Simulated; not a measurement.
# BRu5: what a guessed cell relaxes into

Where does this trial cell of BRu5 go when cell and atoms are let free?

Method: DFT PBE, scalar-relativistic, plane waves, PAW.

1 further run of the same task is left out (it didn't finish).

### Step 1. Starting point

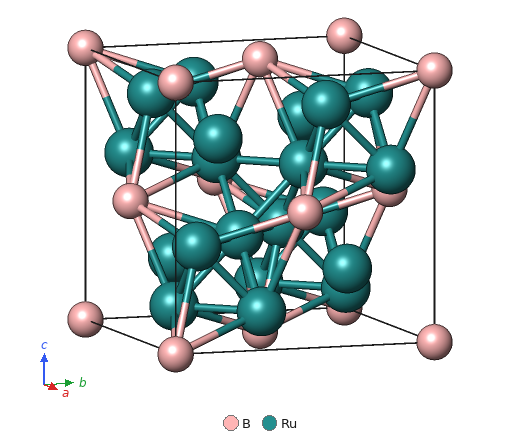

The starting structure, seen slightly off an axis (boron pink, ruthenium teal). Atoms on the faces are drawn again on the opposite ones. The cell drawn here is the conventional one.

Structure file:

```
B Ru
1.0
     0.00000    3.30872    3.30872
     3.30872    0.00000    3.30872
     3.30872    3.30872    0.00000
B Ru
1 5
Direct
  0.00000 0.00000 0.00000
  0.37500 0.37500 0.87500
  0.37500 0.87500 0.37500
  0.87500 0.37500 0.37500
  0.37500 0.37500 0.37500
  0.75000 0.75000 0.75000
```

The cell is invented: species swapped into a database cell of ErCu5 (F-43m, No. 216), with B on the Er sites and Ru on the Cu sites. Its size is a rough estimate.

### Step 2. A first look at the guess

File input.yaml:

```yaml
crystal:
  lattice:
    - [0.0, 3.30872251, 3.30872251]
    - [3.30872251, 0.0, 3.30872251]
    - [3.30872251, 3.30872251, 0.0]
  atoms:
    - { symbol: B, position: [0.0, 0.0, 0.0] }
    - { symbol: Ru, position: [0.375, 0.375, 0.875] }
    - { symbol: Ru, position: [0.375, 0.875, 0.375] }
    - { symbol: Ru, position: [0.875, 0.375, 0.375] }
    - { symbol: Ru, position: [0.375, 0.375, 0.375] }
    - { symbol: Ru, position: [0.75, 0.75, 0.75] }
basis:
  ecutwfc: 420
kpoints:
  mp_grid: { grid: [4, 4, 4] }
hamiltonian:
  xc: pbe
scf:
  occupations: { method: gaussian, width: 0.1 }
  lower_state_search: "off"
output:
  forces: true
  stress: true
  eigenvalues: true
```

Command:

```bash
dft run input.yaml --threads 1 --pin off --max-ram 2560MiB --backend cpu --events-out ev --progress --plain --runs-dir out
```

Log (excerpt; [...] marks lines left out):

```text
[...]
SCF converged after 6 iterations
Free energy (F): -29539.760512 eV
[...]
E sigma→0 (E₀):  -29539.740879 eV
Entropy (-TS):   -0.039266 eV (-6.544 meV/atom)
Fermi energy:    23.775546 eV
[...]
--- Forces (eV/Å), atoms counted from 1 ---
  atom   1  B     -0.00000000    -0.00000000    -0.00000000
  atom   2  Ru     0.31746340     0.31746340    -0.31746340
  atom   3  Ru     0.31746340    -0.31746340     0.31746340
  atom   4  Ru    -0.31746340     0.31746340     0.31746340
  atom   5  Ru    -0.31746340    -0.31746340    -0.31746340
  atom   6  Ru    -0.00000000     0.00000000    -0.00000000
[...]
--- Stress (GPa, compression-positive) ---
       59.195079      -0.000000       0.000000
       -0.000000      59.195079      -0.000000
        0.000000      -0.000000      59.195079
  P = ⅓ Tr σ = 59.1951 GPa (591.951 kbar)
--- Band table (eV; the first three rows and the last of 8) ---
[...]
```

It took 2.3 s on 1 thread of Intel Xeon at 2.70GHz, shared host; peak memory 0.33 GiB.

From the probe: pressure 59.2 GPa, largest force 0.55 eV/Å, gap on this mesh none (metal). A guess like this is first relaxed loosely on the coarse mesh.

### Step 3. A loose first relaxation

Edit input.yaml of step 2 so:

```diff
@@ -25 +25,6 @@
   eigenvalues: true
+relax:
+  adjacent_minimum: "off"
+  f_tol: 0.04
+  max_steps: 70
+  cell: { stress_tol: 0.4 }
```

Command:

```bash
dft run input.yaml --threads 1 --pin off --max-ram 2560MiB --backend cpu --events-out ev --progress --plain --runs-dir out
```

Log:

```text
Warning: RAYON_NUM_THREADS=1 ignored (pool sized by the plan → 1); use --threads N
Engine: dft, x86_64-unknown-linux-gnu
Pseudopotentials: kind: paw
Pseudopotential: B, paw, valence charge 3, recommended cutoff 420 eV (normal), B.paw
Pseudopotential: Ru, paw, valence charge 16, recommended cutoff 420 eV (normal), Ru.paw
Functional definition: PBE
  parameter kappa = 0.804
  parameter beta = 0.06672455060314922
  exchange = pbe_x(kappa = kappa, mu = beta*pi^2/3)
  correlation = pbe_c(beta = beta)
Crystal: 6 atoms, lattice volume = 72.445 Å³
Basis set: ecut = 420 eV, 1411 PW (Γ), exchange–correlation on 64×64×64 points (8 copies of the dense FFT grid, shifted against one another)
Bands: 50, of which v1, the nominal top of the filled ones, is band 42 counted from 1 (41 counted from 0)
Symmetry: 24 space group operations
Space group: F-43m (ITA 216), of the structure as read, at distance tolerance 4.2e-5 Å
k-points: 8 of 64 (time reversal used)
Non-local potential: B, projectors of the file, l = 0: 2, l = 1: 2, l = 2: 1
Non-local potential: Ru, projectors of the file, l = 0: 3, l = 1: 2, l = 2: 2, l = 3: 1
PAW form: soft (Blöchl's): semilocal exchange-correlation on the pseudo side does not see the compensation charge
PAW one-centre angular grid: B, 110 points (default); XC on 64 Gauss nodes
PAW one-centre angular grid: Ru, 590 points (default); XC on 64 Gauss nodes
Initial density: superposition of atomic densities (neutral atoms: chi_scale 0, normalization atom), corrected by the library's trained network
Initial wavefunctions: pseudopotential atomic-orbital guess
Functional: x = pbe(κ = 0.804, μ = 0.2195149727645171), c = pbe(β = 0.06672455060314922)
SCF iter   1: F=—  HF=-29539.806892 eV  |F-HF|=—  |Δ(HF+E_count)|=         —  Δρ=1.50e-2  dr2=1.44e-1  ethr=1.77e-3  ⟨swp⟩=5.5  Hψ=1324  notcnv=0
preconditioner: auto → Resta (q_TF=auto, 2.791 Å⁻¹)  ε∞=26.8  [insulator: Δε(μ)=0.123 eV  Ē_g=5.633 eV  σ=0.100 eV  W_gap=0.57  n_scr=26 (ndim 8)  ℏωp=28.6 eV  f_vac=0.000  D(μ)=7.14/eV (n_scr^D=88)  ε∞_Penn≈26.8]
SCF iter   2: F=—  HF=-29539.773341 eV  |F-HF|=—  |Δ(HF+E_count)|=   3.36e-2  Δρ=6.99e-3  dr2=4.55e-2  ethr=1.74e-4  ⟨swp⟩=1.0  Hψ=464  notcnv=0
SCF iter   3: F=—  HF=-29539.760721 eV  |F-HF|=—  |Δ(HF+E_count)|=   1.26e-2  Δρ=1.39e-3  dr2=1.04e-3  ethr=5.48e-5  ⟨swp⟩=2.0  Hψ=557  notcnv=0
SCF iter   4: F=—  HF=-29539.760512 eV  |F-HF|=—  |Δ(HF+E_count)|=   2.09e-4  Δρ=2.80e-4  dr2=5.14e-5  ethr=1.26e-6  ⟨swp⟩=2.2  Hψ=712  notcnv=0
SCF iter   5: F=—  HF=-29539.760512 eV  |F-HF|=—  |Δ(HF+E_count)|=   4.95e-7  Δρ=7.08e-5  dr2=2.08e-6  ethr=6.19e-8  ⟨swp⟩=2.2  Hψ=574  notcnv=0
SCF iter   6: F=-29539.760512 eV  HF=-29539.760512 eV  |F-HF|=2.96e-8  |Δ(HF+E_count)|=   9.25e-8  Δρ=1.53e-5  dr2=8.85e-8  ethr=1.20e-10  ⟨swp⟩=7.1  Hψ=1919  notcnv=0
SCF 1 converged in 6 iterations: F = -29539.760512 eV  dr2 = 8.85e-8
relax step   1: F+E_penalty+E_count = -29539.76051228 eV  Δ(F+E_penalty+E_count) = +0.000e0 eV  max|allowed force component| = 3.175e-1 eV/Å  Δτ_max = 0.0000 Å  P = +59.195 GPa  Ω = 72.445 Å³  (6 SCF iters, dr2 threshold 1.00e-7 eV, accepted)
Crystal: 6 atoms, lattice volume = 83.566 Å³
Basis set: ecut = 420 eV, 1639 PW (Γ), exchange–correlation on 64×64×64 points (8 copies of the dense FFT grid, shifted against one another)
Initial density: handed on by an earlier stage of this run
Initial wavefunctions: those handed on with the density
iter 1 solved again at ethr=1.33e-3 eV; its pass at ethr=3.10e-3 eV (dr2=1.10e0 eV) is discarded
SCF iter   1: F=—  HF=-29541.887348 eV  |F-HF|=—  |Δ(HF+E_count)|=         —  Δρ=2.56e-2  dr2=1.10e0  ethr=1.33e-3  ⟨swp⟩=1.0  Hψ=1820  notcnv=0
preconditioner: auto → Kerker (q_TF=auto, 2.725 Å⁻¹)  [metal: Δε(μ)=0.039 eV  Ē_g=4.692 eV  σ=0.100 eV  W_gap=0.21  n_scr=26 (ndim 8)  ℏωp=26.6 eV  f_vac=0.000  D(μ)=14.70/eV (n_scr^D=258)]
SCF iter   2: F=—  HF=-29541.843868 eV  |F-HF|=—  |Δ(HF+E_count)|=   4.35e-2  Δρ=1.12e-2  dr2=2.27e-1  ethr=1.33e-3  ⟨swp⟩=1.0  Hψ=400  notcnv=0
SCF iter   3: F=—  HF=-29541.832666 eV  |F-HF|=—  |Δ(HF+E_count)|=   1.12e-2  Δρ=1.80e-3  dr2=3.91e-3  ethr=2.74e-4  ⟨swp⟩=1.2  Hψ=402  notcnv=0
SCF iter   4: F=—  HF=-29541.832468 eV  |F-HF|=—  |Δ(HF+E_count)|=   1.98e-4  Δρ=2.06e-4  dr2=2.91e-5  ethr=4.71e-6  ⟨swp⟩=1.4  Hψ=403  notcnv=0
SCF iter   5: F=—  HF=-29541.832500 eV  |F-HF|=—  |Δ(HF+E_count)|=   3.20e-5  Δρ=7.22e-5  dr2=7.99e-6  ethr=3.50e-8  ⟨swp⟩=2.0  Hψ=689  notcnv=0
SCF iter   6: F=-29541.832499 eV  HF=-29541.832499 eV  |F-HF|=1.86e-8  |Δ(HF+E_count)|=   5.26e-7  Δρ=1.48e-5  dr2=8.93e-8  ethr=7.23e-10  ⟨swp⟩=3.2  Hψ=1520  notcnv=0
SCF 2 converged in 6 iterations: F = -29541.832499 eV  dr2 = 8.93e-8
relax step   2: F+E_penalty+E_count = -29541.83249900 eV  Δ(F+E_penalty+E_count) = -2.072e0 eV  max|allowed force component| = 6.844e-3 eV/Å  Δτ_max = 0.0045 Å  P = +6.969 GPa  Ω = 83.566 Å³  energy of the carried Pulay correction = -7.777e-3 eV  (6 SCF iters, dr2 threshold 6.00e-7 eV, accepted)
Crystal: 6 atoms, lattice volume = 85.310 Å³
Basis set: ecut = 420 eV, 1687 PW (Γ), exchange–correlation on 64×64×64 points (8 copies of the dense FFT grid, shifted against one another)
iter 1 solved again at ethr=2.25e-5 eV; its pass at ethr=3.10e-3 eV (dr2=1.87e-2 eV) is discarded
SCF iter   1: F=—  HF=-29541.879084 eV  |F-HF|=—  |Δ(HF+E_count)|=         —  Δρ=3.36e-3  dr2=1.92e-2  ethr=2.25e-5  ⟨swp⟩=1.2  Hψ=1537  notcnv=0
preconditioner: auto → Kerker (q_TF=auto, 2.716 Å⁻¹)  [metal: Δε(μ)=0.067 eV  Ē_g=4.560 eV  σ=0.100 eV  W_gap=0.33  n_scr=26 (ndim 8)  ℏωp=26.4 eV  f_vac=0.000  D(μ)=12.17/eV (n_scr^D=168)]
SCF iter   2: F=—  HF=-29541.878254 eV  |F-HF|=—  |Δ(HF+E_count)|=   8.30e-4  Δρ=1.52e-3  dr2=4.09e-3  ethr=2.25e-5  ⟨swp⟩=1.0  Hψ=400  notcnv=0
SCF iter   3: F=—  HF=-29541.878053 eV  |F-HF|=—  |Δ(HF+E_count)|=   2.02e-4  Δρ=2.36e-4  dr2=4.50e-5  ethr=4.93e-6  ⟨swp⟩=1.2  Hψ=402  notcnv=0
SCF iter   4: F=—  HF=-29541.878087 eV  |F-HF|=—  |Δ(HF+E_count)|=   3.45e-5  Δρ=4.31e-5  dr2=1.18e-6  ethr=5.42e-8  ⟨swp⟩=2.2  Hψ=652  notcnv=0
iter 5 did not close the SCF: its close was put off for the readings that it lacked (scf_convergence_deferred on its scf_iter line)
SCF iter   5: F=-29541.878087 eV  HF=-29541.878087 eV  |F-HF|=1.32e-7  |Δ(HF+E_count)|=   9.77e-8  Δρ=1.55e-5  dr2=2.22e-7  ethr=1.42e-9  ⟨swp⟩=2.0  Hψ=548  notcnv=0
SCF iter   6: F=-29541.878087 eV  HF=-29541.878087 eV  |F-HF|=7.71e-9  |Δ(HF+E_count)|=   2.96e-9  Δρ=3.16e-6  dr2=1.28e-8  ethr=2.68e-10  ⟨swp⟩=2.0  Hψ=1161  notcnv=0
SCF 3 converged in 6 iterations: F = -29541.878087 eV  dr2 = 1.28e-8
relax step   3: F+E_penalty+E_count = -29541.87808720 eV  Δ(F+E_penalty+E_count) = -4.559e-2 eV  max|allowed force component| = 1.294e-2 eV/Å  Δτ_max = 0.0001 Å  P = +1.710 GPa  Ω = 85.310 Å³  energy of the carried Pulay correction = -8.898e-3 eV  (6 SCF iters, dr2 threshold 6.00e-7 eV, accepted)
Crystal: 6 atoms, lattice volume = 85.977 Å³
iter 1 solved again at ethr=3.63e-6 eV; its pass at ethr=3.10e-3 eV (dr2=3.01e-3 eV) is discarded
SCF iter   1: F=—  HF=-29541.881010 eV  |F-HF|=—  |Δ(HF+E_count)|=         —  Δρ=1.30e-3  dr2=2.94e-3  ethr=3.63e-6  ⟨swp⟩=2.2  Hψ=1476  notcnv=0
preconditioner: auto → Kerker (q_TF=auto, 2.712 Å⁻¹)  [metal: Δε(μ)=0.066 eV  Ē_g=4.514 eV  σ=0.100 eV  W_gap=0.33  n_scr=26 (ndim 8)  ℏωp=26.3 eV  f_vac=0.000  D(μ)=12.09/eV (n_scr^D=168)]
SCF iter   2: F=—  HF=-29541.880893 eV  |F-HF|=—  |Δ(HF+E_count)|=   1.17e-4  Δρ=5.90e-4  dr2=6.31e-4  ethr=3.55e-6  ⟨swp⟩=1.0  Hψ=400  notcnv=0
SCF iter   3: F=—  HF=-29541.880864 eV  |F-HF|=—  |Δ(HF+E_count)|=   2.94e-5  Δρ=8.96e-5  dr2=7.11e-6  ethr=7.60e-7  ⟨swp⟩=1.2  Hψ=402  notcnv=0
SCF iter   4: F=—  HF=-29541.880898 eV  |F-HF|=—  |Δ(HF+E_count)|=   3.44e-5  Δρ=1.13e-5  dr2=1.42e-7  ethr=8.57e-9  ⟨swp⟩=2.2  Hψ=573  notcnv=0
iter 5 did not close the SCF: its close was put off for the readings that it lacked (scf_convergence_deferred on its scf_iter line)
SCF iter   5: F=-29541.880898 eV  HF=-29541.880898 eV  |F-HF|=1.33e-8  |Δ(HF+E_count)|=  4.40e-10  Δρ=3.78e-6  dr2=1.88e-8  ethr=1.71e-10  ⟨swp⟩=2.2  Hψ=664  notcnv=0
SCF iter   6: F=-29541.880898 eV  HF=-29541.880898 eV  |F-HF|=1.75e-10  |Δ(HF+E_count)|=   1.06e-9  Δρ=8.73e-7  dr2=5.87e-10  ethr=2.26e-11  ⟨swp⟩=2.0  Hψ=900  notcnv=0
SCF 4 converged in 6 iterations: F = -29541.880898 eV  dr2 = 5.87e-10
relax step   4: F+E_penalty+E_count = -29541.88089802 eV  Δ(F+E_penalty+E_count) = -2.811e-3 eV  max|allowed force component| = 8.251e-3 eV/Å  Δτ_max = 0.0006 Å  P = -0.148 GPa  Ω = 85.977 Å³  energy of the carried Pulay correction = -9.320e-3 eV  (6 SCF iters, dr2 threshold 6.00e-7 eV, accepted)
Basis set: ecut = 420 eV, 1687 PW (Γ), exchange–correlation on 72×72×72 points (8 copies of the dense FFT grid, shifted against one another)
Initial wavefunctions: pseudopotential atomic-orbital guess (no wavefunctions were taken with the density)
iter 1 solved again at ethr=1.78e-7 eV; its pass at ethr=3.10e-3 eV (dr2=1.48e-4 eV) is discarded
SCF iter   1: F=—  HF=-29541.890838 eV  |F-HF|=—  |Δ(HF+E_count)|=         —  Δρ=9.67e-4  dr2=3.25e-5  ethr=1.78e-7  ⟨swp⟩=3.0  Hψ=2294  notcnv=0
preconditioner: auto → Kerker (q_TF=auto, 2.712 Å⁻¹)  [metal: Δε(μ)=0.070 eV  Ē_g=4.514 eV  σ=0.100 eV  W_gap=0.35  n_scr=26 (ndim 8)  ℏωp=26.3 eV  f_vac=0.000  D(μ)=11.92/eV (n_scr^D=168)]
SCF iter   2: F=—  HF=-29541.891864 eV  |F-HF|=—  |Δ(HF+E_count)|=   1.03e-3  Δρ=4.94e-4  dr2=8.05e-6  ethr=3.91e-8  ⟨swp⟩=1.2  Hψ=402  notcnv=0
SCF iter   3: F=—  HF=-29541.892215 eV  |F-HF|=—  |Δ(HF+E_count)|=   3.51e-4  Δρ=2.26e-5  dr2=6.91e-8  ethr=9.69e-9  ⟨swp⟩=2.1  Hψ=545  notcnv=0
SCF iter   4: F=—  HF=-29541.892230 eV  |F-HF|=—  |Δ(HF+E_count)|=   1.50e-5  Δρ=3.21e-6  dr2=4.69e-9  ethr=8.32e-11  ⟨swp⟩=2.1  Hψ=609  notcnv=0
iter 5 did not close the SCF: its close was put off for the readings that it lacked (scf_convergence_deferred on its scf_iter line)
SCF iter   5: F=-29541.892230 eV  HF=-29541.892230 eV  |F-HF|=6.91e-11  |Δ(HF+E_count)|=   1.65e-9  Δρ=5.57e-7  dr2=1.85e-10  ethr=5.65e-12  ⟨swp⟩=2.0  Hψ=685  notcnv=0
SCF iter   6: F=-29541.892230 eV  HF=-29541.892230 eV  |F-HF|=3.64e-12  |Δ(HF+E_count)|=  4.37e-11  Δρ=1.14e-7  dr2=7.80e-12  ethr=1.00e-12  ⟨swp⟩=2.0  Hψ=1049  notcnv=0
SCF 5 converged in 6 iterations: F = -29541.892230 eV  dr2 = 7.80e-12
relax step   5: F+E_penalty+E_count = -29541.89223045 eV  Δ(F+E_penalty+E_count) = -1.133e-2 eV  max|allowed force component| = 8.501e-3 eV/Å  Δτ_max = 0.0000 Å  P = +0.044 GPa  Ω = 85.977 Å³  stress off target by 4.38e-2 GPa  SCF on the basis re-selected at this cell (its energy is not comparable with the rows above)  (6 SCF iters)
basis re-selected at this cell: Δ(F+E_penalty+E_count) = -1.133e-2 eV, ΔP = +0.192 GPa vs the last step (what re-selecting the basis moved, of the pressure what is left beyond the Pulay correction that the steps carried, after the strain that the cell walked since its last selection, with what the two solves' SCF thresholds leave and, on support functions, any second-order correction that the steps lacked; it is no measure of the basis error at this ecutwfc). The dense FFT grid was sized anew with the basis: this SCF ran on 36×36×36 points, the steps before it on 32×32×32, so part of this shift can come from that change (see relax.cell in the input reference). This SCF's stress stands 4.38e-2 GPa from its target on what of the cell is left free (relax.cell.stress_tol is 4.00e-1 GPa) and its largest allowed force component is 8.50e-3 eV/Å (relax.f_tol is 4.00e-2 eV/Å): within both
SCF converged after 6 iterations
Free energy (F): -29541.892230 eV
Harris-Foulkes:  -29541.892230 eV  (|F-HF|=3.64e-12)
Internal energy: -29541.832677 eV  (E = F + TS)
E sigma→0 (E₀):  -29541.862454 eV
Entropy (-TS):   -0.059553 eV (-9.926 meV/atom)
Fermi energy:    19.222636 eV
--- Per-component energies (eV) ---
  E_band       = -567.900885
  E_kinetic    = 2613.201743
  E_local      = -8327.199857  (includes V_loc(G=0)·N_el)
  E_nonlocal   = 1737.718623
  E_hartree    = 2875.317297
  E_xc         = -978.292142
  E_vxc        = -1225.522072  (∫ρ·V_xc dr)
  E_paw        = -17386.045731  (= ΣΔE_a)
  E_vpaw       = -1116.733336  (= ΣTr[D̂ρ^β])
  E_aug_tail   = -0.000823  (compensation charges beyond the density's cutoff)
  E_ewald      = -10076.531787
  E_smearing   = -0.059553  (= −TS)
  E_closure    = -0.000000  (closes the sum)
  Σ components = -29541.892230   (vs F -29541.892230, Δ=0.00e0)
--- Forces (eV/Å), atoms counted from 1 ---
  atom   1  B     -0.00000000     0.00000000     0.00000000
  atom   2  Ru     0.00850063     0.00850063    -0.00850063
  atom   3  Ru     0.00850063    -0.00850063     0.00850063
  atom   4  Ru    -0.00850063     0.00850063     0.00850063
  atom   5  Ru    -0.00850063    -0.00850063    -0.00850063
  atom   6  Ru    -0.00000000     0.00000000    -0.00000000
  max |Σ_I F_I| component: 1.05e-16 eV/Å
--- Stress (GPa, compression-positive) ---
        0.043824      -0.000000       0.000000
       -0.000000       0.043824      -0.000000
        0.000000      -0.000000       0.043824
  P = ⅓ Tr σ = 0.0438 GPa (0.438 kbar)
--- Band table (eV; the first three rows and the last of 8) ---
  k-point 0: bands = ["-54.0234", "-53.7149", "-53.7149", "-53.7149", "-53.5910", "-25.2907", "-24.3197", "-24.3197", "-24.3197", "-23.9764", "-23.9764", "-23.5668", "-23.5668", "-23.5668", "-23.3379", "-23.3379", "-23.3379", "-23.2743", "-23.2743", "-23.2743", "10.3691", "11.2337", "13.2906", "13.2906", "13.2906", "14.2825", "14.2825", "14.2825", "14.6228", "14.6228", "17.0328", "17.0328", "17.1415", "17.1415", "17.1415", "18.1312", "19.1324", "19.1324", "19.1324", "19.3589", "19.3589", "19.3589", "19.7276", "19.7276", "21.2374", "21.2374", "21.2374", "22.3250", "22.3250", "22.3250"]
  k-point 1: bands = ["-53.9913", "-53.7480", "-53.7149", "-53.7149", "-53.5914", "-25.1370", "-24.2711", "-24.2532", "-24.2532", "-23.9406", "-23.9406", "-23.5943", "-23.5635", "-23.5635", "-23.4780", "-23.4364", "-23.4364", "-23.3378", "-23.2913", "-23.2913", "10.9177", "11.7483", "13.2710", "13.6882", "13.6882", "14.0998", "14.5631", "14.5631", "15.0786", "15.0786", "16.5828", "16.5828", "16.6227", "17.0341", "17.0341", "17.9378", "18.6000", "18.6000", "19.0671", "19.1569", "19.1569", "19.3066", "19.8968", "19.9447", "19.9447", "20.5359", "20.5359", "21.5719", "21.5719", "22.3246"]
  k-point 2: bands = ["-53.9462", "-53.7942", "-53.7150", "-53.7150", "-53.5918", "-24.9560", "-24.1950", "-24.1950", "-24.0987", "-23.8945", "-23.7788", "-23.7788", "-23.7126", "-23.7126", "-23.5600", "-23.5084", "-23.5084", "-23.3377", "-23.3001", "-23.3001", "11.5950", "12.2778", "13.5617", "14.0556", "14.1191", "14.1191", "15.0290", "15.0290", "15.9083", "15.9083", "16.1265", "16.1498", "16.1498", "16.4379", "16.5386", "16.5386", "18.2597", "18.2597", "18.3562", "19.0035", "19.0037", "19.0037", "19.3670", "19.3670", "19.7762", "19.7762", "20.4992", "21.2050", "21.2050", "22.3241"]
  k-point 7: bands = ["-53.8751", "-53.8646", "-53.7161", "-53.7151", "-53.5924", "-24.5900", "-24.5565", "-24.0458", "-24.0205", "-23.8473", "-23.8319", "-23.8222", "-23.7783", "-23.5603", "-23.5146", "-23.5103", "-23.4692", "-23.4571", "-23.4340", "-23.4307", "11.8504", "13.8990", "13.9540", "14.2851", "14.2958", "14.7779", "14.9250", "15.0357", "15.1313", "15.2788", "15.4569", "16.0421", "16.2192", "16.4120", "16.7810", "16.9331", "17.5348", "17.5578", "17.7490", "17.8261", "18.8047", "19.3594", "19.5504", "19.7126", "19.8712", "19.9136", "20.1371", "20.2896", "20.5197", "22.8986"]
--- Relaxed structure (4 steps of the walk, 4 accepted, 1 SCFs on fresh bases) ---
  F+E_penalty+E_count = -29541.89223045 eV   max|allowed force component| = 8.501e-3 eV/Å   (the final SCF, on the basis selected at the relaxed cell)
  cell:  # Å, volume = 85.9767 Å³
    - [-3.160916478278832e-33, 3.503082219627491, 3.503082219627491]
    - [3.50308221962749, -1.515174015522855e-33, 3.503082219627491]
    - [3.50308221962749, 3.503082219627491, -2.1266188915402464e-33]
  atoms:
    - { symbol: B, position: [4.0618665932697215e-20, 3.003733279056458e-20, 3.413333271653994e-21] }
    - { symbol: Ru, position: [0.3746605970389663, 0.3746605970389663, 0.876018208883101] }
    - { symbol: Ru, position: [0.3746605970389663, 0.876018208883101, 0.37466059703896637] }
    - { symbol: Ru, position: [0.8760182088831009, 0.37466059703896637, 0.37466059703896637] }
    - { symbol: Ru, position: [0.37466059703896626, 0.37466059703896637, 0.3746605970389664] }
    - { symbol: Ru, position: [0.7500000000000001, 0.7500000000000001, 0.7500000000000001] }
```

It took 17 s on 1 thread of Intel Xeon at 2.70GHz, shared host; peak memory 0.36 GiB.

Step by step:

| step | energy from step 1 (eV/cell) | largest force component (eV/Å) | pressure (GPa) | volume (Å³) |
| --- | --- | --- | --- | --- |
| 1 | 0.0000 | 0.3175 | 59.20 | 72.45 |
| 2 | -2.0720 | 0.0068 | 6.97 | 83.57 |
| 3 | -2.1176 | 0.0129 | 1.71 | 85.31 |
| 4 | -2.1204 | 0.0083 | -0.15 | 85.98 |
| 5 | -2.1317 | 0.0085 | 0.04 | 85.98 |

Step 1 is the start. Step 5 repeats the geometry before it on a plane-wave basis chosen anew for that cell, so its energy need not be comparable with the rows above.

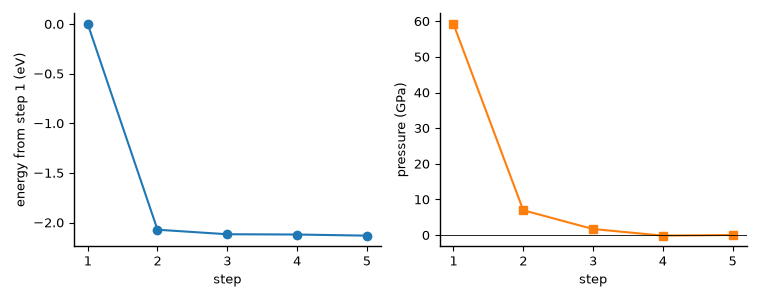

Energy and pressure along the relaxation.

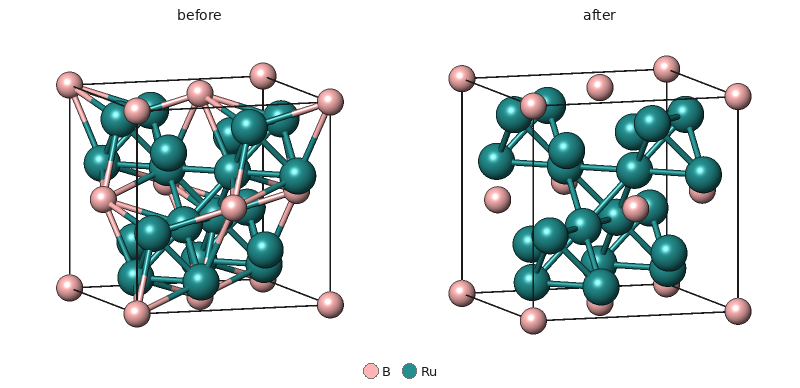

Before and after, at one scale.

Lengths and angles in the start's conventional setting:

|  | before | after | change |
| --- | --- | --- | --- |
| a (Å) | 6.617 | 7.006 | +5.9 % |
| b (Å) | 6.617 | 7.006 | +5.9 % |
| c (Å) | 6.617 | 7.006 | +5.9 % |
| volume (Å³/atom) | 12.07 | 14.33 | +18.7 % |
| shortest distance (Å) | 2.340 | 2.470 | +5.6 % |
| space group (0.01 Å) | F-43m | F-43m | same |

Forces and stress were held to the start's 24 operations: a distortion of lower symmetry was not tested.

(Continued in part 2 of 2.)
